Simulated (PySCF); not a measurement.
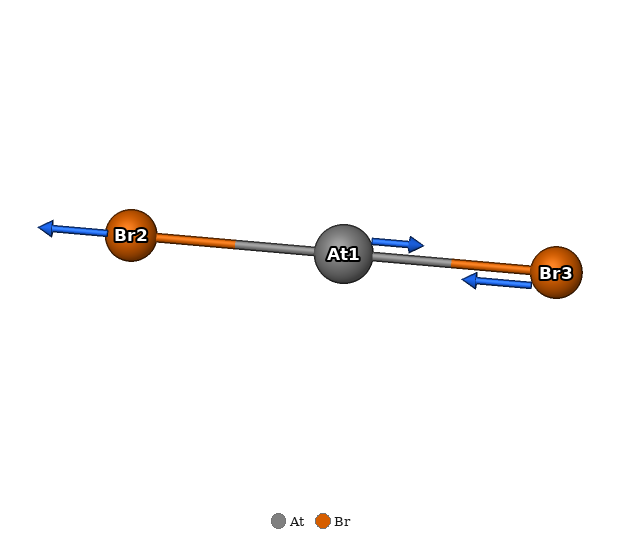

The arrows show one normal mode. State: charge −1, singlet. Harmonic vibrations computed with RKS-based B3LYP, At def2-SVPD with ECP60, Br def2-SVPD; scalar-relativistic core potentials; density fitting (PySCF 2.14.0) at a stationary point of the same level.

Question: Describe the motion.

Answer: Mostly out-of-phase stretching of 2 At–Br bonds.

Question: Estimate its harmonic wavenumber.

Answer: 154 cm⁻¹, symmetry σu+ in D∞h, infrared intensity 100 km/mol; it is mode 4 of 4 counted from the lowest.

Cost: the PySCF run behind this (3 atoms in its input) took 16 s of wall time on 4 threads (processor not recorded).
